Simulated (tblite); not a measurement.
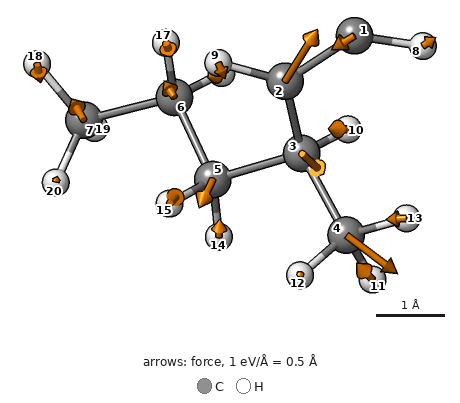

Starting geometry of C₇H₁₃ (multiplicity 2) with the computed forces as orange arrows. Style: ball-and-stick. Shown at a tilt.

The calculation used GFN2-xTB geometry optimisation, gas phase (tblite 0.8.0). 

Question: What follows when this structure is relaxed?

Answer: It isn't relaxed: the largest force vector, on a C atom, is 2.25 eV/Å. The final displacements have little in common with the starting forces (cosine between the two patterns 0.16). The energy falls by 62.3 kJ/mol in 103 geometry steps. An H atom moves most after the best rigid fit: 1.24 Å. Largest moves by element: H 1.24 Å, C 0.40 Å. Among the contacts that change: C–C 1.488 → 1.530 Å, C–H 1.132 → 1.095 Å, C–C 1.311 → 1.289 Å, C–H 1.111 → 1.092 Å. Among the angles between lasting bonds that change: C–C–H 126.1° → 138.2°, C–C–H 123.3° → 112.8°, C–C–C 118.0° → 126.1°. Among other motions, groups turn about C–C by about 45°, C–C by about 45°. The run took 0.65 s on 1 thread of Arm Neoverse V1, on a shared host.
